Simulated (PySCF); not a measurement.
# Run report: C5H8SSi, excited-state calculation

System: C5H8SSi, SMILES [SiH3]Cc1ccsc1.
Method: TDDFT CAM-B3LYP/def2-SVPD, vertical, gas phase, core orbitals frozen in the response (PySCF 2.14.0).

The geometry comes from this level: PBE0-D3(BJ)/def2-SVP. It belongs to a series of runs on one base structure; here: H on C replaced by CH2SiH3.

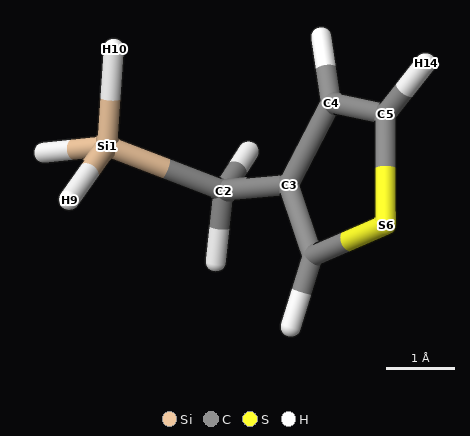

The structure as given in the input (stick view, seen at a tilt; atoms are numbered from 1 in the order of the input). Bond lengths as drawn: C–C 1.37 to 1.50 Å, C–H 1.09 to 1.10 Å, C–S 1.72 Å, C–Si 1.90 Å and H–Si 1.49 to 1.50 Å.

## The input
```
{"job": {"kind": "uv", "xc": "CAM-B3LYP", "basis": "def2-SVPD", "dynamic": true, "nstates": 6, "ntriplets": 0}, "charge": 0, "multiplicity": 1}
Si    -1.854206     0.500600     0.592454
C     -0.764836    -0.222179    -0.780172
C      0.622045    -0.517833    -0.298612
C      1.625189     0.481604    -0.085888
C      2.798943    -0.031448     0.396192
S      2.706273    -1.731513     0.606523
C      1.084277    -1.766537     0.044036
H     -3.227985     0.786500     0.071216
H     -1.956859    -0.469656     1.723890
H     -1.260542     1.775224     1.099682
H     -1.250981    -1.134970    -1.159002
H     -0.743014     0.495715    -1.617106
H      1.474020     1.543261    -0.289444
H      3.716639     0.503438     0.637028
H      0.544534    -2.711390    -0.010797
```

The first line tells a small driver script what to run in PySCF; the rest is the geometry in Å.

Command:
```bash
OMP_NUM_THREADS=1 python <driver script> task.json out
```

## The program's output
```
coarse grid: 13640 points
cycle   1  E = -882.4268400826  dE =  1.021e+00  |g| = 2.747e-01  |ddm| = 6.635e+00
cycle   2  E = -882.4406981175  dE = -1.386e-02  |g| = 2.054e-01  |ddm| = 1.166e+00
cycle   3  E = -882.4506912180  dE = -9.993e-03  |g| = 7.447e-02  |ddm| = 6.136e-01
cycle   4  E = -882.4521733290  dE = -1.482e-03  |g| = 2.347e-02  |ddm| = 1.904e-01
cycle   5  E = -882.4523197365  dE = -1.464e-04  |g| = 4.372e-03  |ddm| = 6.090e-02
cycle   6  E = -882.4523250723  dE = -5.336e-06  |g| = 1.209e-03  |ddm| = 1.142e-02
final grid: 122688 points
cycle   7  E = -882.5665933665  dE = -2.281e-05  |g| = 3.207e-03  |ddm| = 1.013e-01
cycle   8  E = -882.5665928881  dE =  4.784e-07  |g| = 3.490e-03  |ddm| = 1.698e-02
cycle   9  E = -882.5665961853  dE = -3.297e-06  |g| = 3.469e-04  |ddm| = 8.348e-03
cycle  10  E = -882.5665962112  dE = -2.589e-08  |g| = 1.841e-04  |ddm| = 1.159e-03
cycle  11  E = -882.5665962199  dE = -8.713e-09  |g| = 3.697e-05  |ddm| = 3.877e-04
cycle  12  E = -882.5665962203  dE = -3.849e-10  |g| = 9.535e-06  |ddm| = 1.009e-04
```

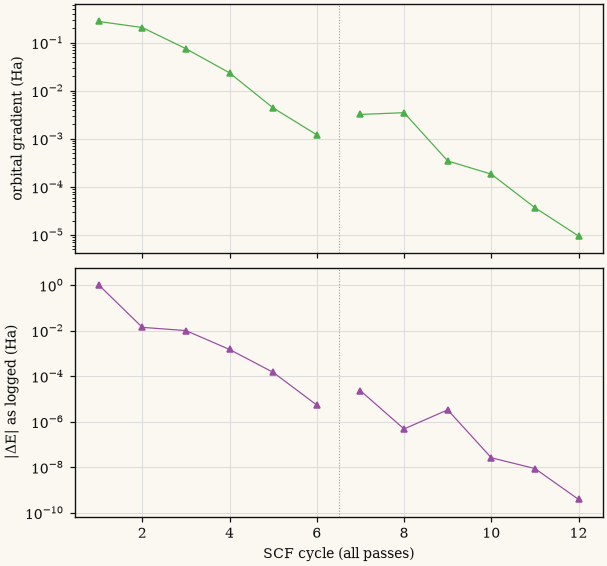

Convergence of the self-consistent field: orbital gradient and size of the energy change against the SCF cycle. The dotted line marks the change from a coarse to the final integration grid. The first 6 cycles use a coarse grid, the final grid takes over at cycle 7, and the field converges after 12 cycles in all.

```
converged SCF energy = -882.5665962203

Static polarisability (au): isotropic 103.176, principal 78.596 99.041 131.892

Singlet excitations
state   eV       nm        f      main configurations
  1   5.5538    223.2   0.09753   H->L 0.89
  2   5.8743    211.1   0.08313   H-1->L 0.83
  3   6.0446    205.1   0.00098   H->L+1 0.55, H->L+2 0.24
  4   6.3660    194.8   0.00153   H-1->L+2 0.32, H-1->L+1 0.29, H->L+1 0.12
  5   6.4489    192.3   0.01726   H->L+2 0.47, H->L+1 0.18
  6   6.8516    181.0   0.00374   H-1->L+2 0.38, H-1->L+1 0.35, H-1->L+4 0.10
```

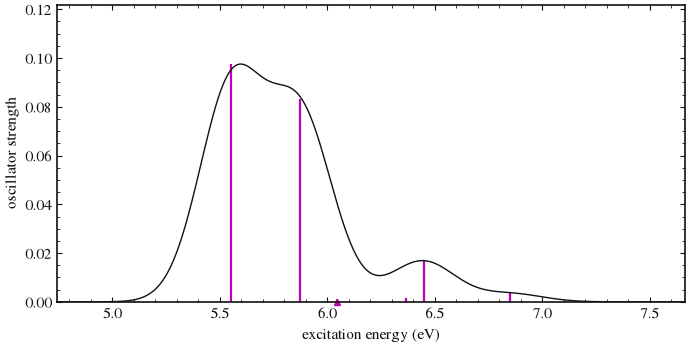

Computed excitations as sticks (degenerate states added up, dark ones marked on the axis), with a Gaussian envelope of 0.35 eV full width at half maximum, scaled to the tallest. Of the 6 states the lowest lies at 5.55 eV (f = 0.098); the strongest line is at 5.55 eV, or 223 nm (f = 0.098).

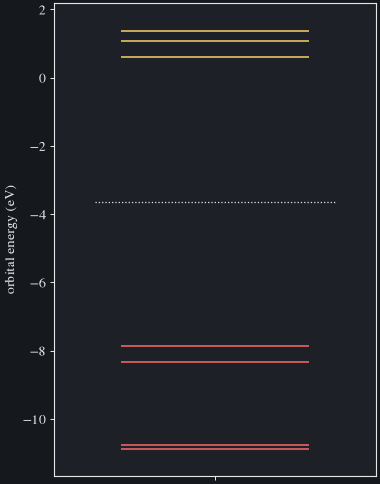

Orbital energies near the frontier; the dotted line parts filled from empty levels, and levels within 0.02 eV of each other stand side by side. Highest filled −7.87 eV, lowest empty 0.60 eV, 8.47 eV apart.

## Key numbers

| quantity | value |
| --- | --- |
| outcome | converged |
| total energy | −882.566596 hartree |
| HOMO | −7.87 eV |
| LUMO | 0.60 eV |
| dipole moment | 0.77 D |
| mean polarisability | 103.18 a.u. |
| lowest excitation | 5.55 eV |
| hardware | 1 CPU thread, shared host |
| wall time | 80 s |
| peak memory | 1.1 GiB |

Hardware: one thread of AMD EPYC. The machine was shared with other jobs.
